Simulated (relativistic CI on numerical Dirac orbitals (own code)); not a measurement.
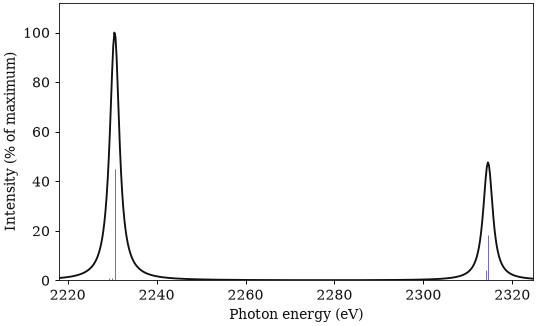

Computed core-level spectrum (absorption) of an ion of charge +4 in a field of Td symmetry with 10Dq = −3,200 cm⁻¹. Sticks are the strongest transitions, on a scale of their own. Multiplet model: relativistic Dirac–Coulomb–Breit theory, one configuration a step, Slater integrals scaled by 0.9, 10 K, Voigt broadening (Lorentzian 2.4 eV, Gaussian 0.5 eV full widths), computed with a radial Dirac CI code.

**Identify the element and the shell or line.**

L₂,₃ X-ray absorption of Zr⁴⁺ (zirconium, Z = 40), initial configuration [Kr]. The main maxima lie at 2230.6 eV (100) and 2314.5 eV (48), heights in % of the largest; the centroid is at 2257.7 eV. The lower edge holds 0.68 of the intensity (branching ratio, edges parted at 2272 eV), and the core spin-orbit splitting of the orbitals is 87.6 eV. The ground state has S = 0.00.

Caveat: free-ion energies, so absolute edge positions are off by a few eV from solids.
